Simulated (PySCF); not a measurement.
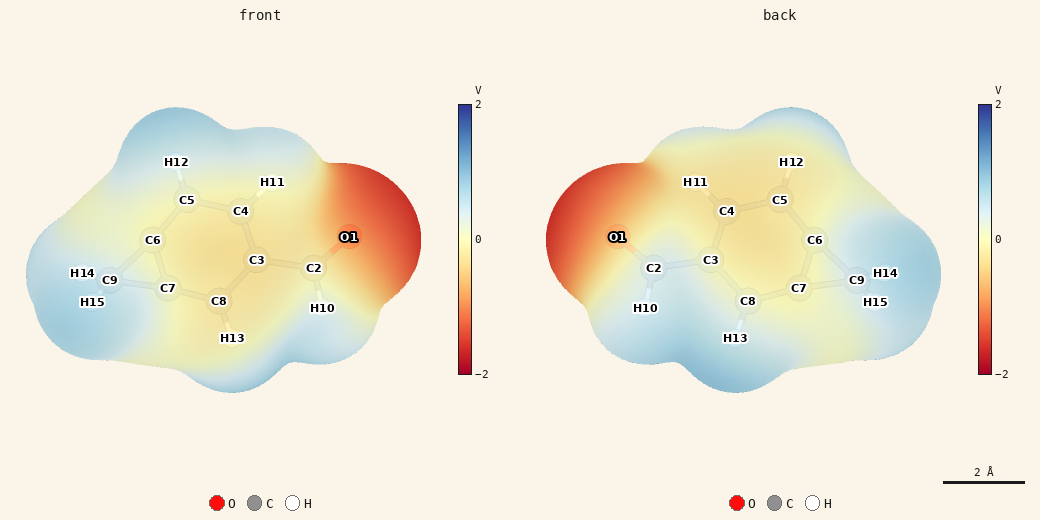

*C$_{8}$H$_{6}$O. The molecular electrostatic potential painted on the density surface at 0.001 e/bohr³, seen from the front and from behind; red is negative and blue positive.*

Geometry: GFN2-xTB.

Method: PBE0/pcSseg-1, SCF density, gas phase, non-relativistic in PySCF.

```xyz
15

O    -3.2911   -0.1103    1.1095
C    -2.4722   -0.6828    0.4343
C    -1.0877   -0.2552    0.2201
C    -0.6399    0.9139    0.8355
C     0.6691    1.4052    0.6928
C     1.4391    0.6223   -0.1060
C     1.0047   -0.5375   -0.7216
C    -0.2424   -1.0452   -0.6078
C     2.4138   -0.1182   -0.9512
H    -2.7317   -1.6217   -0.0967
H    -1.3507    1.4513    1.4464
H     0.9905    2.3118    1.1820
H    -0.6051   -1.9487   -1.0752
H     3.2115   -0.6714   -0.4685
H     2.6878    0.2944   -1.9156
```

> Where is the surface potential most negative and most positive?

The most negative region (about −1.6 V, or −37 kcal/mol for a unit charge) lies over O1, the most positive (about +1.0 V, or +23 kcal/mol for a unit charge) over H13. O1 is a likely acceptor of a hydrogen bond.

> What dipole moment does the calculation give?

Its dipole moment is 3.55 D.

Cost: the PBE0/pcSseg-1 NMR shielding run behind this (15 atoms in its input) needed 2 min of wall time on one thread of Intel Xeon at 2.5 GHz, with a peak memory of 0.82 GiB. The host was shared, so the time is rough.
